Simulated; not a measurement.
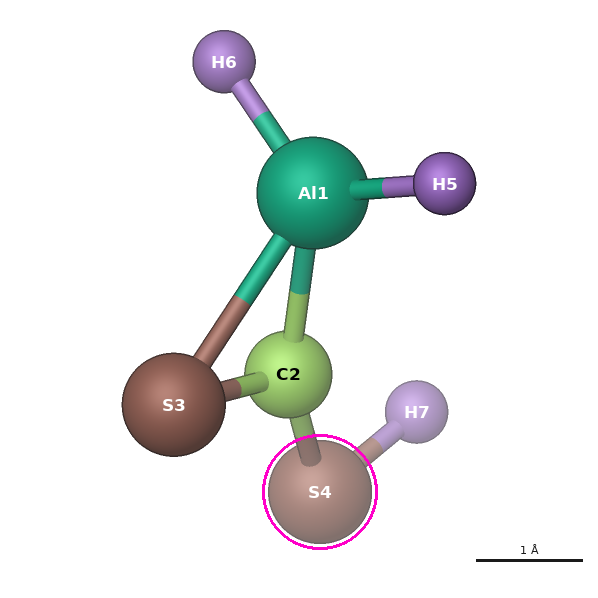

Orthographic view. Atoms fade into the background with distance from the viewer. Computed geometry: PBE-D4/def2-SVP optimisation. No frequency run is at hand to confirm it as a minimum.

Question: Name the neighbours of the circled atom.

Answer: The circled atom is S4; it is bonded to C2, H7.

Question: Which atom is farthest from the viewer?

Answer: H7, 2.1 Å behind the mean position.

Question: Of C2 and S3, which is nearer the viewer?

Answer: S3; the bond to C2 points away from the viewer, so it looks shorter than its 1.69 Å.

Question: Which atom is nearest the viewer?

Answer: H5, 1.8 Å in front of the mean position.

Time and hardware: the run behind this (7 atoms in its input) needed 17 s of wall time on 2 threads of AMD EPYC 9R45. The host was shared, and the program was a development build.
